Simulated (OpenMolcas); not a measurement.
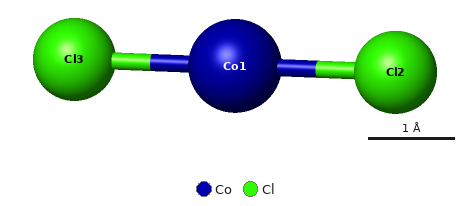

Fig. 1: The input geometry (ball-and-stick view, seen at a tilt; atoms are numbered from 1 in the order of the input). Sticks mark near contacts. Bond lengths as drawn: Cl–Co 1.95 Å.

**Single-point calculation of CoCl2 (part 1 of 2)**

CoCl2, multiplicity 2, SMILES [Cl][Co][Cl], computed with NEVPT2/ANO-RCC-VDZP, DKH2 (OpenMolcas 26.06).

The geometry is that of the parent species in another charge or spin state. The geometry comes from this level: GFN2-xTB.

The input:
```
* Cl2Co NEVPT2
>>> EXPORT MOLCAS_PRINT=2
&GATEWAY
Coord=mol.xyz
Basis=ANO-RCC-VDZP
Group=NoSym
&SEWARD
&RASSCF
FileOrb=$CurrDir/step2.RasOrb
Spin=2
Nactel=7 0 0
Inactive=27
Ras2=5
OrbListing=Nothing
&CASPT2
SC-NEVPT2
```

File mol.xyz:
```
3

Co     0.000170     0.000100     0.000230
Cl    -0.014970    -0.018740     1.947170
Cl     0.014790     0.018640    -1.947410
```

Launched with:
```bash
export MOLCAS_MEM=1860
pymolcas step8.inp > step8.log
```

The program's output:
```
--- Start Module: gateway ---

                                              &GATEWAY

                       available to each process: 1.9 GB of memory, 1 thread

++    Symmetry information:
      ---------------------

                    Character Table for C1

                             E
                    a        1  x, y, xy, Rz, z, xz, Ry, yz, Rx, I
--

++    Basis set information:
      ----------------------

      Basis set label: CO.ANO-RCC...5S4P2D1F.

      Electronic valence basis set:
      ------------------
      Associated Effective Charge  27.000000 au
      Associated Actual Charge     27.000000 au
      Nuclear Model: Point charge

      Shell  nPrim  nBasis  Cartesian Spherical Contaminant
         s      21       5        X
         p      15       4        X
         d      10       2                 X
         f       6       1                 X

      Basis set label: CL.ANO-RCC...4S3P1D.

      Electronic valence basis set:
      ------------------
      Associated Effective Charge  17.000000 au
      Associated Actual Charge     17.000000 au
      Nuclear Model: Point charge

      Shell  nPrim  nBasis  Cartesian Spherical Contaminant
         s      17       4        X
         p      12       3        X
         d       5       1                 X
--

++    Molecular structure info:
      -------------------------

                    ************************************************
                    **** Cartesian Coordinates / bohr, angstrom ****
                    ************************************************

     Center  Label                x              y              z                     x              y              z
        1      CO1              0.000321       0.000189       0.000435              0.000170       0.000100       0.000230
        2      CL2             -0.028289      -0.035413       3.679618             -0.014970      -0.018740       1.947170
        3      CL3              0.027949       0.035224      -3.680072              0.014790       0.018640      -1.947410

                    ***************************************
                    *    InterNuclear Distances / bohr    *
                    ***************************************

               1 CO1           2 CL2           3 CL3
    1 CO1      0.000000
    2 CL2      3.679467        0.000000
    3 CL3      3.680777        7.360243        0.000000

                    *******************************************
                    *    InterNuclear Distances / angstrom    *
                    *******************************************

               1 CO1           2 CL2           3 CL3
    1 CO1      0.000000
    2 CL2      1.947090        0.000000
    3 CL3      1.947783        3.894873        0.000000
--

            Nuclear Potential Energy            288.71328247 au

--- Stop Module: gateway /rc=_RC_ALL_IS_WELL_ ---

--- Start Module: seward ---

                                              &SEWARD

                       available to each process: 1.9 GB of memory, 1 thread

               SEWARD will generate:
                  Multipole Moment integrals up to order  2
                  Kinetic Energy integrals
                  Nuclear Attraction integrals (point charge)
                  One-Electron Hamiltonian integrals
                  Velocity integrals
                  Relativistic Douglas-Kroll-Hess integrals:
                    - Parametrization         : EXP
                    - DKH order of Hamiltonian: 2
                    - DKH order of Properties : 0
                         - multipole moment operators
                         - electric potential operators
                         - contact operators
                  Orbital angular momentum around (  0.0001   0.0000   0.0001 )
                  Velocity quadrupole around (  0.0001   0.0000   0.0001 )
                  Atomic mean-field integrals
                  Two-Electron Repulsion integrals

                   Integrals are discarded if absolute value <: 1.00E-14
                   Integral cutoff threshold is set to       <: 1.00E-16

            Nuclear Potential Energy            288.71328247 au

      Basis set specifications :
      Symmetry species         a
      Basis functions           70

--- Stop Module: seward /rc=_RC_ALL_IS_WELL_ ---
--- Module seward spent 8 seconds ---

--- Start Module: rasscf ---

                                              &RASSCF

                       available to each process: 1.9 GB of memory, 1 thread

      Header of the ONEINT file:
      --------------------------

      OrdInt status: non-squared

      Cartesian coordinates in angstrom:
      -----------------------------------------------------
      No.  Label        X            Y            Z
      -----------------------------------------------------
       1   CO1        0.00017000   0.00010000   0.00023000
       2   CL2       -0.01497000  -0.01874000   1.94717000
       3   CL3        0.01479000   0.01864000  -1.94741000
      -----------------------------------------------------
      Nuclear repulsion energy =  288.71328247

++    Wave function specifications:
      -----------------------------

      Number of closed shell electrons          54
      Number of electrons in active shells       7
      Max number of holes in RAS1 space          0
      Max nr of electrons in RAS3 space          0
      Number of inactive orbitals               27
      Number of active orbitals                  5
      Number of secondary orbitals              38
      Spin quantum number                      0.5
      State symmetry                             1
--

++    Orbital specifications:
      -----------------------

      Symmetry species                           1
                                                 a
      Frozen orbitals                            0
      Inactive orbitals                         27
      Active orbitals                            5
      RAS1 orbitals                              0
      RAS2 orbitals                              5
      RAS3 orbitals                              0
      Secondary orbitals                        38
      Deleted orbitals                           0
      Number of basis functions                 70
--

++    CI expansion specifications:
      ----------------------------

      Number of CSFs                            40
      Number of determinants                    50
      Number of root(s) required                 1
      Root chosen for geometry opt.              1
      CI root used                               1

      highest root included in the CI            1
      max. size of the explicit Hamiltonian     40
--

++    Optimization specifications:
      ----------------------------

      RASSCF algorithm: Conventional
      Maximum number of macro iterations       200
      Maximum number of SX iterations          100
      Threshold for RASSCF energy            1.000E-08
      Threshold for max MO rotation          1.000E-01
      Threshold for max BLB element          1.000E-04
      Level shift parameter                  5.000E-01
      Make Quasi-Newton update
--

      The MO-coefficients are taken from the file:
      step2.RasOrb
      Title: RASSCF average (pseudo-natural) orbitals

      Total molecular charge    0.00

      ************************************************************************************************************************
      *                                            Wave function control section                                             *
      ************************************************************************************************************************

                                         RASSCF iterations: Energy and convergence statistics
                                         ----------------------------------------------------

          iter iter root      energy       change     param      element    value   shift minimum  type update hh:mm:ss
 Nr of preliminary CI iterations:   1
      Total energies have been shifted. Add                -2000.00 au
        1   1    7    1  -313.71781473    0.00E+00   2.47E-02   16  29 1  4.39E-02*  0.46   0.00    SX    NO    0:00:00
        2   1    7    1  -313.72025335   -2.44E-03*  9.06E-03   17  63 1  9.86E-03*  0.47   0.00    SX    NO    0:00:00
        3   1    6    1  -313.72043809   -1.85E-04*  2.33E-03   19  69 1 -7.10E-03*  0.46   0.00    SX    NO    0:00:00
        4   1    6    1  -313.72048717   -4.91E-05* -2.94E-03   17  63 1  4.12E-03*  0.47   0.00    SX    NO    0:00:00
        5   1    6    1  -313.72050091   -1.37E-05*  9.74E-04   19  61 1  3.31E-03*  0.46   0.68    QN   YES    0:00:00
        6   1    5    1  -313.72051390   -1.30E-05*  1.64E-03   19  69 1 -1.41E-03*  0.46   1.42    QN   YES    0:00:00
        7   1    5    1  -313.72052023   -6.33E-06* -6.64E-04   17  70 1 -8.58E-04*  0.47   1.10    QN   YES    0:00:00
        8   1    5    1  -313.72052232   -2.08E-06* -2.55E-03   19  69 1 -1.00E-03*  0.47   1.14    QN   YES    0:00:00
        9   1    6    1  -313.72052193    3.88E-07* -1.63E-03   19  69 1  5.34E-03*  0.48   0.63    QN   YES    0:00:00
       10   1    5    1  -313.72052471   -2.78E-06* -7.19E-04   19  69 1 -3.87E-03*  0.48   0.56    LS   YES    0:00:00
       11   1    5    1  -313.72052435    3.58E-07* -3.12E-04   17  70 1  1.29E-03*  0.48   0.38    LS   YES    0:00:00
       12   1    5    1  -313.72052467   -3.24E-07*  3.83E-04   19  65 1  1.23E-03*  0.48   0.78    QN   YES    0:00:00
       13   1    5    1  -313.72052523   -5.57E-07*  5.74E-04   19  65 1  4.82E-04*  0.48   2.50    LS   YES    0:00:00
       14   1    5    1  -313.72052559   -3.59E-07* -6.20E-05   19  69 1 -1.86E-04*  0.48   1.04    QN   YES    0:00:00
       15   1    4    1  -313.72052564   -4.63E-08* -8.96E-05   19  65 1  7.75E-05   0.48   1.36    QN   YES    0:00:00
       16   1    4    1  -313.72052567   -2.92E-08*  3.60E-05   17  70 1 -8.70E-05   0.48   0.94    QN   YES    0:00:00
       17   1    4    1  -313.72052567   -8.96E-10   4.98E-05   19  65 1  1.37E-04*  0.48   0.58    QN   YES    0:00:00
       18   1    4    1  -313.72052567   -3.42E-09  -2.08E-05   19  69 1 -9.41E-05   0.48   0.94    QN   YES    0:00:00
      Convergence after 18 iterations
       19   1    4    1  -313.72052567   -2.35E-09  -2.08E-05   19  69 1 -1.06E-04*  0.48   0.94    QN   YES    0:00:00
```

Timing: the OpenMolcas run behind this (3 atoms in its input) took 13 s on one thread of Arm Neoverse V1. The host was shared, so the time is rough.
